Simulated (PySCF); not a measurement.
**C₃H₆O₃ (glycol monoformate): density, localisation and related maps**

```yaml
atoms:
  - { symbol: O, position_ang: [1.1884, 1.5335, -0.1860] }
  - { symbol: C, position_ang: [1.3180, 0.9137, 0.8318] }
  - { symbol: O, position_ang: [0.8436, -0.2819, 1.1032] }
  - { symbol: C, position_ang: [0.1192, -0.9846, 0.0802] }
  - { symbol: C, position_ang: [-1.1827, -0.2824, -0.3432] }
  - { symbol: O, position_ang: [-1.0421, 0.4817, -1.5029] }
  - { symbol: H, position_ang: [1.8779, 1.2806, 1.7078] }
  - { symbol: H, position_ang: [0.7606, -1.1024, -0.7996] }
  - { symbol: H, position_ang: [-0.0846, -1.9591, 0.5240] }
  - { symbol: H, position_ang: [-1.9368, -1.0382, -0.5746] }
  - { symbol: H, position_ang: [-1.5460, 0.3258, 0.5000] }
  - { symbol: H, position_ang: [-0.3144, 1.1127, -1.3667] }
```

Geometry: GFN2-xTB, NEB image 0 of 0 to 8.

Method: PBE0/pcSseg-1, SCF density, gas phase, non-relativistic (PySCF).

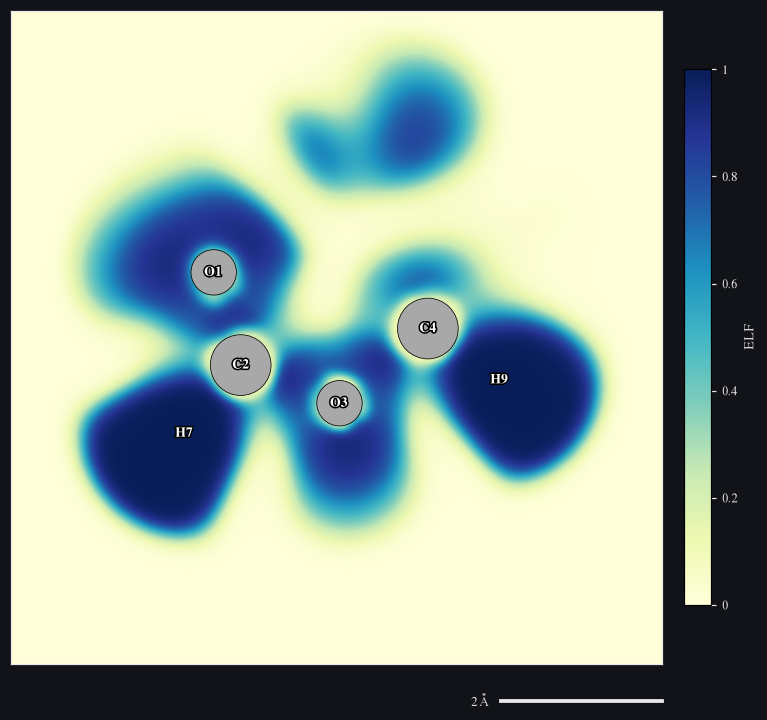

Figure 1. Electron localisation function on the plane of atoms O1, C2 and H7. Grey discs cover the atomic cores.

Q: Read the bonding off the picture.

A:
- The plane passes through O, C and H nuclei.
- C–O (1.20 Å): the ELF peaks at about 0.85 between the atoms (a multiple bond).
- C–O (1.31 Å): the ELF peaks at about 0.90 between the atoms; a polar covalent bond.
- C–H (1.09 Å): the ELF climbs to about 1 towards the hydrogen, as it does in any bond to H; an ordinary covalent bond to hydrogen.
- The ELF also peaks beside O3, O1 and O6, away from the bonds: lone-pair regions.

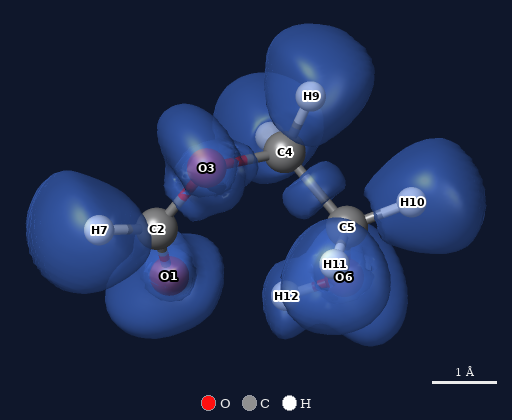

Figure 2. Isosurface of the electron localisation function at 0.75 (blue), seen at a tilt. Only the valence region is drawn (cores and ρ < 0.01 e/Å³ removed).

Q: Describe the localisation domains.

A: The ELF exceeds this value in one region between bonded C–C atoms (shared pairs), five regions around hydrogen nuclei, two regions on O in which the atom's valence shell and bonds are merged and one joined region spread over several atoms (H, O), in which their bonds and any lone pairs are merged. Along the contacts the grid gives the following. C–C (1.54 Å): the ELF peaks at about 0.95 between the atoms: localised, covalent bonding.

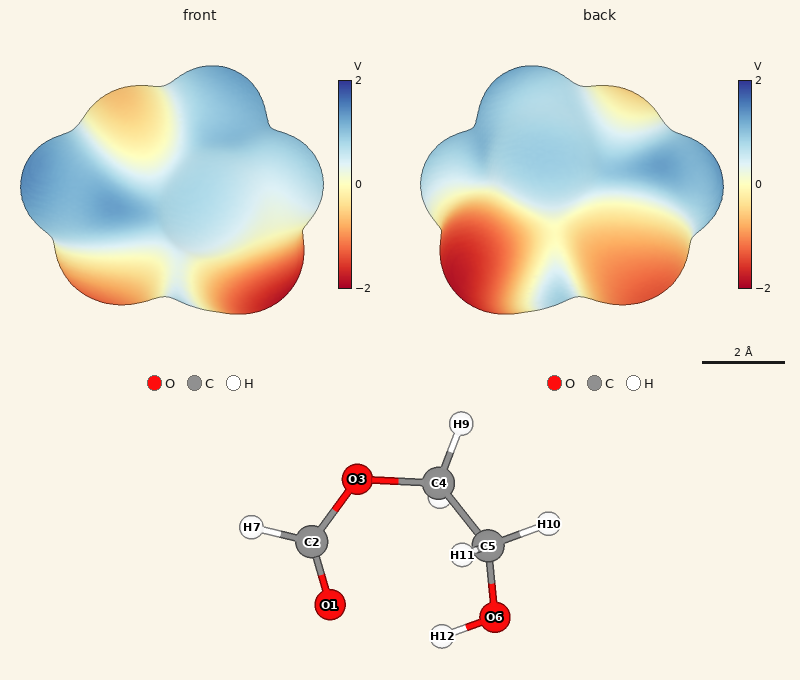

Figure 3. The electrostatic potential painted on the density surface at 0.002 e/bohr³, seen from the front and from behind; the colour scale runs from red (negative) to blue (positive). The bare structure is drawn below in the same view.

Q: Which sites attract a positive test charge, and which a negative one?

A: A positive charge is drawn to the negative regions and a negative charge to the positive ones. The most negative region (about −1.8 V) lies over O6, the most positive (about +1.4 V) over H7. O6 is a likely acceptor of a hydrogen bond.

Q: What dipole moment does the calculation give?

A: Its dipole moment is 2.88 D.

The PBE0/pcSseg-1 NMR shielding run behind this (12 atoms in its input) took 38 s of wall time on one thread (processor not recorded).
